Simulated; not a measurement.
**ClHNOSi (SMILES [N]=[Si](O)Cl) (doublet): density, localisation and related maps**

```xyz
5

Cl    1.2802   -1.0589   -1.3770
N     0.1124   -1.8983    1.5299
O    -0.2926    0.7802    0.4444
Si    0.2834   -0.7455    0.3781
H    -0.1327    1.3771   -0.2943
```

Geometry: PBE0-D3(BJ)/def2-SVP.

The calculation used an electronic-structure code, isolated molecule in a Gaussian basis; Kohn-Sham density functional theory, functional PBE0.

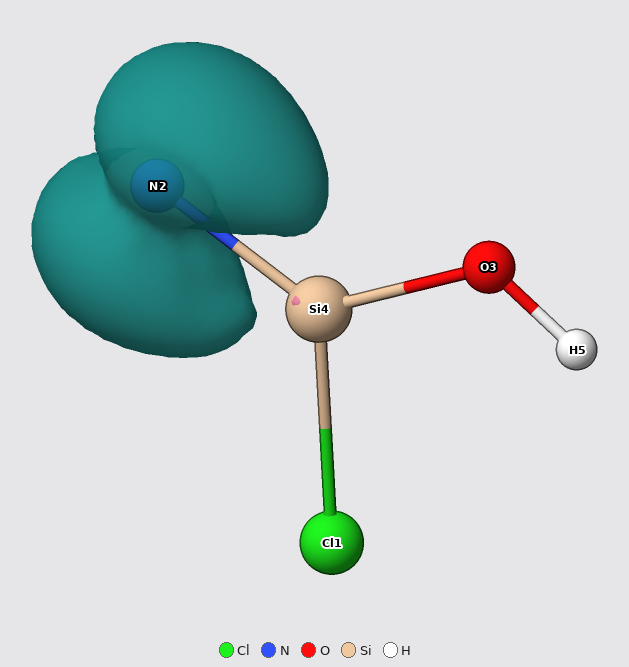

Figure 1. Isosurfaces of the spin density (α minus β) at +0.04 (teal) and −0.04 e/Å³ (pink), seen at a tilt.

Q: Describe the spin distribution.

A: The unpaired spin (1 electron) lies mostly on N2 (about 0.9) and Si4 (about 0.1), in electrons by Hirshfeld's partition.

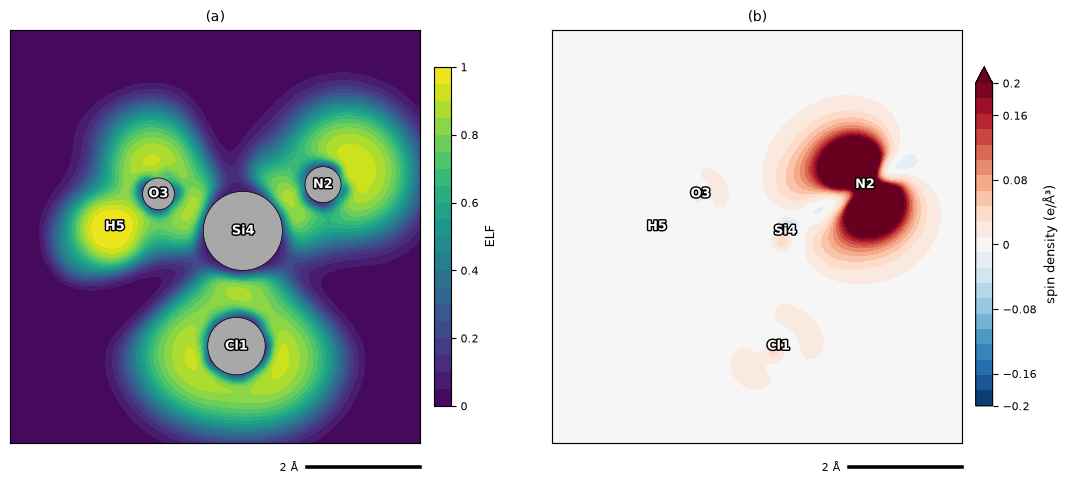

Figure 2. (a) ELF; (b) spin density (α minus β) on the molecular plane. Grey discs cover the atomic cores in the ELF map.

Q: Read the bonding off the picture.

A: The section cuts through Cl, N, O, Si and H sites. Si–O (1.63 Å): the ELF peaks at about 0.85 between the atoms, as expected for a polar covalent bond. Si–N (1.64 Å): the ELF peaks at about 0.85 between the atoms, as expected for a short, strongly polar bond. Si–Cl (2.04 Å): the ELF peaks at about 0.85 between the atoms, as expected for a polar covalent bond. O–H (0.96 Å): the ELF climbs to about 1 towards the hydrogen, as it does in any bond to H; an ordinary covalent bond to hydrogen. The ELF also peaks beside Cl1, N2 and O3, away from the bonds: non-bonding electrons, paired or unpaired.

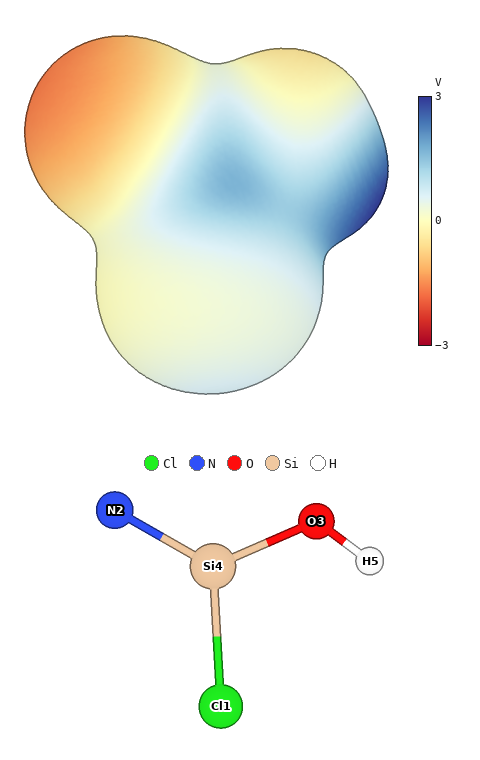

Figure 3. The molecular electrostatic potential painted on the density surface at 0.001 e/bohr³, seen across its widest extent; red is negative and blue positive. The bare structure is drawn below in the same view.

Q: Where is the surface potential most negative and most positive?

A: The most negative region (about −1.7 V) lies over N2, the most positive (about +2.8 V) over H5. N2 is a likely acceptor of a hydrogen bond.

Q: How polar is the molecule by this calculation?

A: Its dipole moment is 4.33 D.

Timing: the run behind this (5 atoms in its input) needed 48 s of wall time on one thread of AMD EPYC (Zen 3). Launch command: `dft run input.yaml --threads 1 --pin off --max-ram 2610MiB --events-out events.jsonl --progress --plain --runs-dir runs`. The host was shared, and the program was a development build.
